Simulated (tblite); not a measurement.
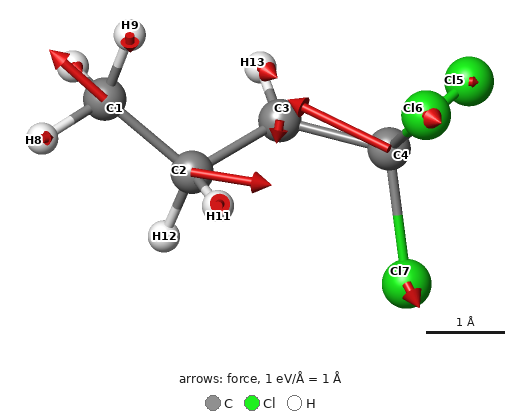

Starting geometry of C4H6Cl3 (multiplicity 2) with the computed forces as red arrows. A ball-and-stick model, seen at a tilt.

Level of theory: GFN2-xTB geometry optimisation, gas phase in tblite. 

**Is this structure relaxed? If not, where do the atoms go?**

It isn't relaxed: the largest force vector, on a C atom, is 1.55 eV/Å. The final displacements have little in common with the starting forces (cosine between the two patterns 0.12). After 72 geometry steps the energy has fallen by 0.107 eV. An H atom moves most after the best rigid fit: 0.43 Å. Largest moves by element: H 0.43 Å, Cl 0.33 Å, C 0.10 Å. Among the contacts that change: C–Cl 1.784 → 1.918 Å, C–C 1.481 → 1.428 Å, C–C 1.496 → 1.476 Å, C–C 1.506 → 1.525 Å. Bond angles that change, for instance: Cl–C–Cl 109.8° → 104.4°, C–C–Cl 110.1° → 113.8°, Cl–C–Cl 108.7° → 105.1°. Among other motions, groups turn about C–C by about 25°. Cost: 0.45 s on 1 thread of Arm Neoverse V2, on a shared host.
